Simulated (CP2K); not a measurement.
# Si2NH5F (SMILES F[SiH2]N[SiH2]): MNDO

What is the vertical doublet–quartet gap of Si2NH5F at MNDO? 

The results are computed with CP2K 2026.2.

4 further runs of the same task are left out: 1 that didn't finish, 3 set aside as unsound or not needed.

**1. The system as given**

Si2NH5F has 9 atoms, charge 0, and is taken as a doublet. As SMILES, `F[SiH2]N[SiH2]`. Geometry: relaxed at PBE0-D4/def2-TZVP. This is one conformer, not always the lowest.

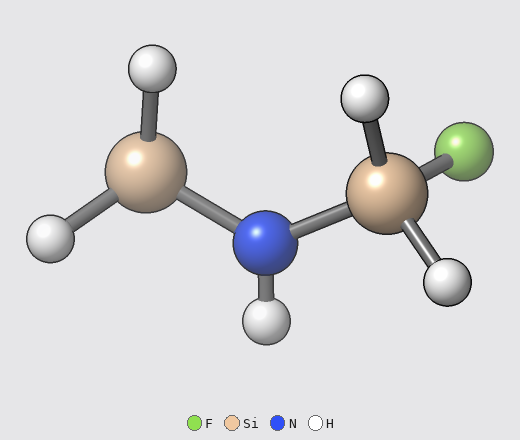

Viewed from a chosen angle; fluorine green, silicon light orange, nitrogen blue, hydrogen white.

**2. A single-point energy at MNDO**

File molecule.pdb:

```
HETATM    1 F    MOL A   1      -1.778   1.209  -1.182  1.00  0.00           F
HETATM    2 Si   MOL A   1      -0.288   1.124  -0.605  1.00  0.00          SI
HETATM    3 N    MOL A   1       0.242  -0.491  -0.403  1.00  0.00           N
HETATM    4 Si   MOL A   1       0.024  -1.534   0.968  1.00  0.00          SI
HETATM    5 H    MOL A   1       0.576   1.799  -1.599  1.00  0.00           H
HETATM    6 H    MOL A   1      -0.303   1.780   0.719  1.00  0.00           H
HETATM    7 H    MOL A   1       0.600  -0.942  -1.234  1.00  0.00           H
HETATM    8 H    MOL A   1      -0.246  -0.650   2.136  1.00  0.00           H
HETATM    9 H    MOL A   1       1.262  -2.341   1.183  1.00  0.00           H
END
```

File gas.inp:

```
&global
  project_name gas
  run_type ENERGY
  print_level MEDIUM
&end global

&force_eval
  method QUICKSTEP
  &dft
    multiplicity 2
    lsd T
    &qs
      method MNDO
      eps_default 1.0E-10
      &se
        &coulomb
          cutoff [angstrom] 50
          rc_range [angstrom] 0
        &end coulomb
        &exchange
          cutoff [angstrom] 50
          rc_range [angstrom] 0
        &end exchange
      &end se
    &end qs
    &poisson
      periodic NONE
      poisson_solver ANALYTIC
    &end poisson
    &scf
      scf_guess ATOMIC
      eps_scf 1.0E-07
      max_scf 80
      added_mos 4
      &diagonalization
        algorithm STANDARD
      &end diagonalization
      &mixing
        method DIRECT_P_MIXING
        alpha 0.4
      &end mixing
    &end scf
    &print
      &moments
        periodic F
        reference COM
        max_moment 1
      &end moments
      &mo ON
        energies T
        occupation_numbers T
        ndigits 6
        &each
          qs_scf 0
        &end each
        add_last NUMERIC
      &end mo
      &hirshfeld OFF
      &end hirshfeld
    &end print
  &end dft
  &subsys
    &cell
      abc 11 12.1 11.7
      periodic NONE
    &end cell
    &topology
      coord_file_name molecule.pdb
      coord_file_format PDB
      conn_file_format OFF
      &center_coordinates
      &end center_coordinates
    &end topology
  &end subsys
&end force_eval
```

Run with:

```bash
$ OMP_NUM_THREADS=1 cp2k.psmp -i gas.inp > gas.out 2>&1
```

Log:

```text
CP2K| version string:                                       CP2K version 2026.2
[...]
 GLOBAL| Method name                                                        CP2K
[...]
 GLOBAL| Run type                                                         ENERGY
[...]
                             - Atoms:                                          9
[...]
                             - Spherical basis functions:                     21
[...]
 Number of electrons:                                                         13
[...]
     1 P_Mix/Diag. 0.40E+00    0.0     0.37125663       -29.3684694229 -2.94E+01
[...]
    25 DIIS/Diag.  0.96E-07    0.0     0.00000007       -34.3571964454 -1.56E-13
  *** SCF run converged in    25 steps ***
  Core-core repulsion energy [eV]:                           1401.15574394351165
  Core Hamiltonian energy [eV]:                             -1524.70435423763092
  Two-electron integral energy [eV]:                        -1622.71650083192321
  Electronic energy [eV]:                                   -2336.06260465359264
  Total energy [eV]:                                         -934.90686071008099
  Atomic reference energy [eV]:                               930.87674892757616
  Heat of formation [kcal/mol]:                               -92.93659289170076
[...]
 SE_DIPOLE| Moment [Debye]         -0.68672794       1.03460811      -0.00423887
 SE_DIPOLE| Derivative [a.u.]       0.00000000       0.00000000       0.00000000
 ENERGY| Total FORCE_EVAL ( QS ) energy [hartree]            -34.357196445370235
[...]
```

Run time: 0.95 s. Hardware: 1 thread of Intel Xeon 6975P-C (Granite Rapids), shared host; peak memory 0.18 GiB.

**3. The quartet, same level**

molecule.pdb is that of step 2.

File molecule.inp:

```
&GLOBAL
  PROJECT molecule
  RUN_TYPE ENERGY
  PRINT_LEVEL MEDIUM
&END GLOBAL
&FORCE_EVAL
  METHOD QUICKSTEP
  &DFT
    MULTIPLICITY 4
    UKS T
    &QS
      METHOD MNDO
      EPS_DEFAULT 1.0E-10
      &SE
        &COULOMB
          CUTOFF [angstrom] 50
          RC_RANGE [angstrom] 0
        &END COULOMB
        &EXCHANGE
          CUTOFF [angstrom] 50
          RC_RANGE [angstrom] 0
        &END EXCHANGE
      &END SE
    &END QS
    &POISSON
      PERIODIC NONE
      POISSON_SOLVER ANALYTIC
    &END POISSON
    ! self-consistent field
    &SCF
      SCF_GUESS ATOMIC
      EPS_SCF 1.0E-07
      MAX_SCF 100
      &DIAGONALIZATION
        ALGORITHM STANDARD
      &END DIAGONALIZATION
      &MIXING
        METHOD DIRECT_P_MIXING
        ALPHA 0.4
      &END MIXING
    &END SCF
    &PRINT
      &MOMENTS
        PERIODIC F
        REFERENCE COM
        MAX_MOMENT 1
      &END MOMENTS
      &MO ON
        ENERGIES T
        OCCUPATION_NUMBERS T
        NDIGITS 6
        &EACH
          QS_SCF 0
        &END EACH
        ADD_LAST NUMERIC
      &END MO
      &HIRSHFELD OFF
      &END HIRSHFELD
    &END PRINT
  &END DFT
  &SUBSYS
    &CELL
      ABC 11 12.1 11.7
      PERIODIC NONE
    &END CELL
    &TOPOLOGY
      COORD_FILE_NAME molecule.pdb
      COORD_FILE_FORMAT PDB
      CONN_FILE_FORMAT OFF
      &CENTER_COORDINATES
      &END CENTER_COORDINATES
    &END TOPOLOGY
  &END SUBSYS
&END FORCE_EVAL
```

Run with:

```bash
$ OMP_NUM_THREADS=1 cp2k.psmp molecule.inp > molecule.out
```

Log:

```text
CP2K| version string:                                       CP2K version 2026.2
[...]
 GLOBAL| Method name                                                        CP2K
[...]
 GLOBAL| Run type                                                         ENERGY
[...]
                             - Atoms:                                          9
[...]
                             - Spherical basis functions:                     21
[...]
 Number of electrons:                                                         14
[...]
     1 P_Mix/Diag. 0.40E+00    0.0     0.39279500       -29.3684694229 -2.94E+01
[...]
    50 DIIS/Diag.  0.49E-07    0.0     0.00000009       -34.2049728359 -9.24E-14
  *** SCF run converged in    50 steps ***
  Core-core repulsion energy [eV]:                           1401.15574394351165
  Core Hamiltonian energy [eV]:                             -1502.89640253082075
  Two-electron integral energy [eV]:                        -1658.04797410928268
  Electronic energy [eV]:                                   -2331.92038958546209
  Total energy [eV]:                                         -930.76464564195066
  Atomic reference energy [eV]:                               930.87674892757616
  Heat of formation [kcal/mol]:                                 2.58516338510279
[...]
 SE_DIPOLE| Moment [Debye]         -1.28720833       1.45315117       0.48190908
 SE_DIPOLE| Derivative [a.u.]       0.00000000       0.00000000       0.00000000
 ENERGY| Total FORCE_EVAL ( QS ) energy [hartree]            -34.204972835943906
[...]
```

Run time: 1 s. Hardware: 1 thread of Intel Xeon 6975P-C (Granite Rapids), shared host; peak memory 0.18 GiB.

**4. Results**

At MNDO:

```
                                        quantity           value
                           doublet: total energy    -34.35720 Eh
                          doublet: dipole moment          1.24 D
     doublet: HOMO energy (highest over α and β)        -7.52 eV
      doublet: LUMO energy (lowest over α and β)         0.42 eV
                      doublet: heat of formation  -92.9 kcal/mol
                           quartet: total energy    -34.20497 Eh
                          quartet: dipole moment          2.00 D
     quartet: HOMO energy (highest over α and β)        -5.75 eV
                      quartet: heat of formation    2.6 kcal/mol
vertical energy of the quartet above the doublet        4.142 eV
```

**Reading.** At this shape the quartet lies 4.14 eV (96 kcal/mol) above the doublet.
